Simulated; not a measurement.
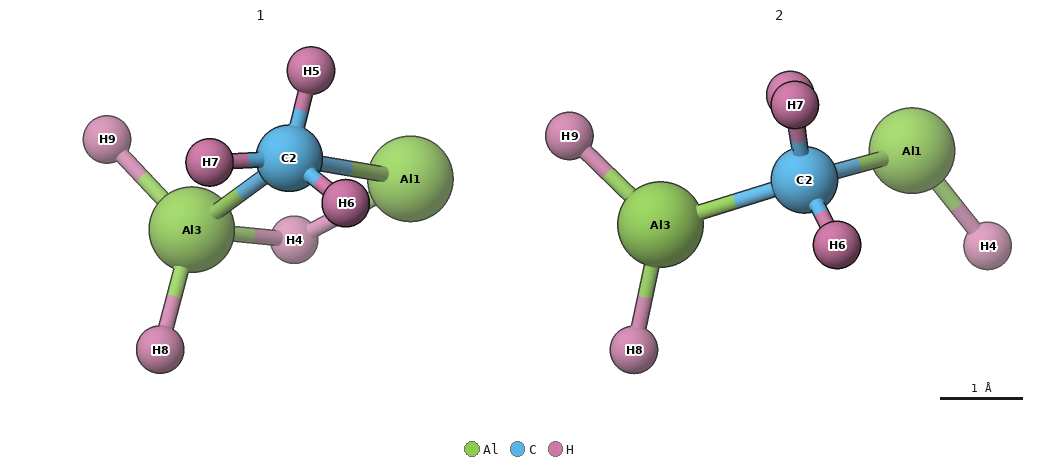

Two geometries of CH6Al2, drawn at one scale. One is the start of a relaxation, the other its converged end. The picture is a ball-and-stick view, seen at a tilt.

Method: RKS PBE-D4/def2-SVP. Set-up: force threshold 0.03 eV/Å; at most 250 steps.

**Which one is relaxed?**

Structure 1 is the relaxed one. After 22 geometry steps the energy has fallen by 195.7 kcal/mol. The largest force component goes from 21 to 0.027 eV/Å. The largest move after the best rigid fit is that of H4, 2.18 Å. By element the largest moves are H 2.18 Å, Al 0.84 Å, C 0.47 Å. Among the contacts that change: Al3–H4 4.252 → 1.722 Å, H5–H7 0.544 → 1.752 Å, Al1–C2 1.936 → 2.293 Å, Al1–H4 1.589 → 1.874 Å. New bonds form: Al3–H4 (4.25 → 1.72 Å). Bonds break: H5–H7 (0.54 → 1.75 Å). Bond angles that change, for instance: H5–C2–H7 29.1° → 103.1°, Al1–C2–H7 107.1° → 158.2°, Al1–C2–Al3 118.4° → 77.6°.

Cost: the run behind this (9 atoms in its input) needed 30 s (wall time) on 2 threads of Arm Neoverse V2. Launch command: `dft run in.yaml --threads 2 --pin off --events-out ev --progress --plain --max-ram 4352MiB`. The host was shared, and the program was a development build.
